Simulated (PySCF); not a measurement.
C4H13NOSi (SMILES CCCO[SiH2]NC)

The calculation's input:

```
{"job": {"kind": "nmr", "xc": "PBE0", "basis": "pcSseg-1"}, "charge": 0, "multiplicity": 1}
C     -1.982615    -0.086307     1.324966
C     -2.275547    -0.467242    -0.120960
C     -0.994585    -0.593621    -0.942254
O     -0.362511     0.651954    -1.031832
Si     1.117152     1.011779    -1.577170
N      2.309990     0.072828    -0.758200
C      2.377343    -0.054384     0.680655
H     -1.440984     0.855725     1.355127
H     -1.376849    -0.851639     1.806643
H     -2.907865     0.025680     1.885379
H     -2.808770    -1.419273    -0.158739
H     -2.903589     0.298376    -0.579429
H     -1.231920    -0.950009    -1.953036
H     -0.320230    -1.323244    -0.478347
H      1.063823     2.446680    -1.310148
H      1.345235     0.654908    -2.978835
H      3.228055     0.019459    -1.172819
H      2.975205     0.737342     1.146696
H      2.813663    -1.019264     0.953321
H      1.369851     0.000931     1.086553
```

Command:

```sh
OMP_NUM_THREADS=1 python probes_run.py task.json out
```

Geometry: GFN2-xTB.

Level of theory: PySCF 2.14.0, PBE0/pcSseg-1, SCF density, gas phase, non-relativistic.

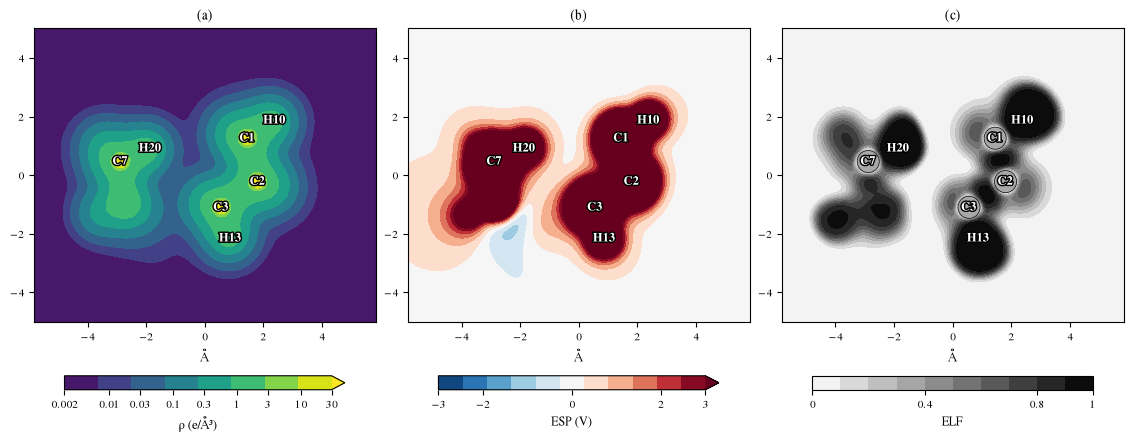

Figure 1. (a) total electron density; (b) molecular electrostatic potential; (c) electron localisation function on the plane of atoms C2, C1 and H10. Grey discs cover the atomic cores in the ELF map.

Describe what can be read from this map.

Atoms in the plane: C and H. C–C (1.52 Å): the density is about 1.6 e/Å³ at the midpoint; the ELF peaks at about 0.95 between the atoms (a shared electron pair). C–H (1.09 Å): ρ at the midpoint is about 2 e/Å³; the ELF climbs to about 1 towards the hydrogen, as it does in any bond to H: an ordinary covalent bond to hydrogen. The ELF also peaks beside N6, away from the bonds: lone-pair regions. In this plane, outside the dense part of the molecule, the potential is most negative (−1.0 V) near N6, which lies off the plane.

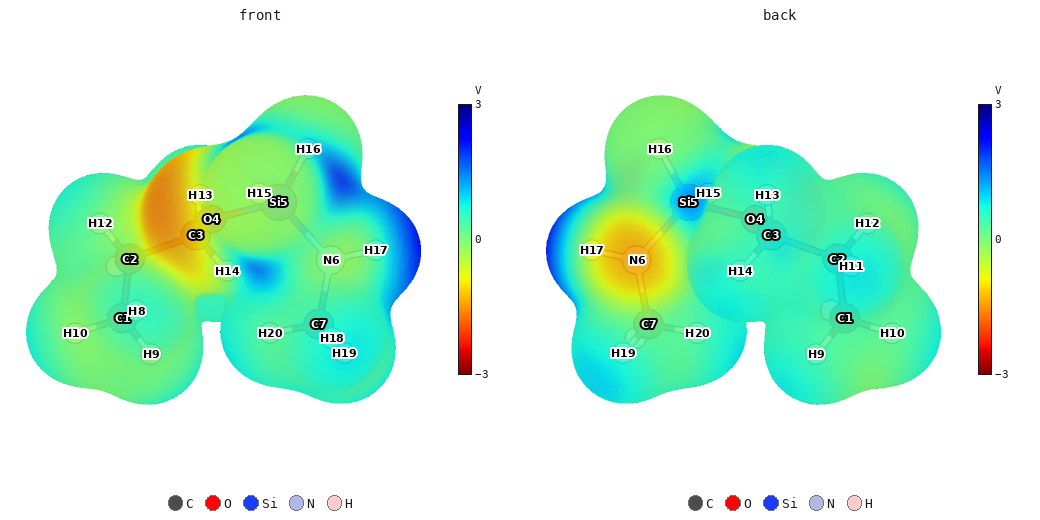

Figure 2. The electrostatic potential painted on the density surface at 0.004 e/bohr³, seen from the front and from behind; the colour scale runs from red (negative) to blue (positive).

Where is the surface potential most negative and most positive?

The most negative region (about −1.6 V) lies over O4, the most positive (about +2.0 V) over H17. O4 is a likely acceptor of a hydrogen bond.

The PBE0/pcSseg-1 NMR shielding run behind this (20 atoms in its input) took 71 s of wall time on one thread of Arm Neoverse N1, with a peak memory of 0.85 GiB. The host was shared, so the time is rough.
